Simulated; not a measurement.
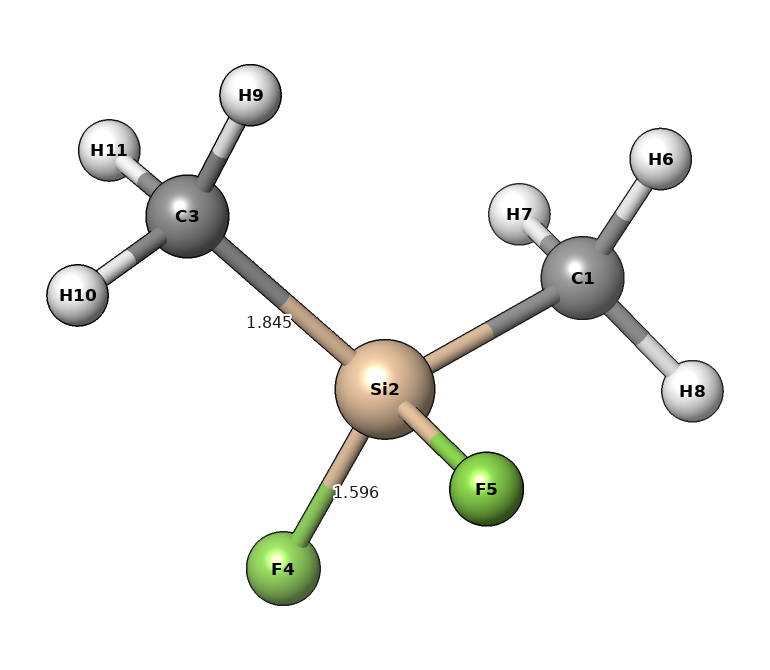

Bond lengths are marked in Å; every bond is drawn as one stick. Computed geometry: PBE0-D4/def2-TZVP optimisation.

Assign a bond order to each marked bond.

Si2–C3 single; Si2–F4 single.

Write the SMILES.

C[Si](C)(F)F

Run time: a run of the PBE0-D4/def2-TZVP relaxation behind this (11 atoms in its input) took 18 s of wall time on 4 threads of Arm Neoverse V2. The host was shared, and the program was a development build.
